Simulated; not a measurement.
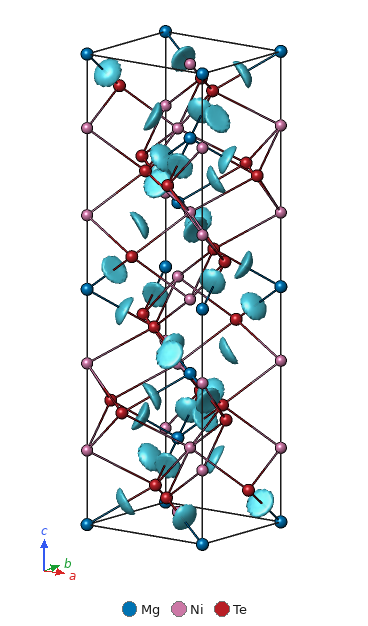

*MgNi2Te3. Isosurface of the electron localisation function at 0.7 (cyan), seen slightly off an axis. Only the valence region is drawn (cores and ρ < 0.01 e/Å³ removed). Sticks mark near contacts.*

Space group R-3c; a structure generated by program, which may or may not match a known phase; computed without spin polarisation.

Theory: DFT PBE, scalar-relativistic, plane waves, PAW.

Core electrons are frozen (PAW), and the valence fields are smoothed inside the atomic spheres.

Question: Describe the localisation domains.

Answer: At this value the surface marks out 36 lobes of the valence shell of Te pointing towards Mg (polar bonds), counted in one cell of 36 atoms. Regions shared between cells count once. Profiles from the grid: Ni–Te (2.68 Å): the ELF is about 0.55 at the midpoint. Mg–Te (2.89 Å): the ELF peaks at about 0.75 in the valence shell of Te, 1.4 Å from its nucleus, and is about 0.75 at the midpoint.

Time and hardware: the PBE single point behind this (12 atoms in its input) took 46 s of wall time on 4 threads of Intel Xeon at 2.6 GHz (Ice Lake), with a peak memory of 2 GiB. The host was shared with other jobs. The program was a development build.
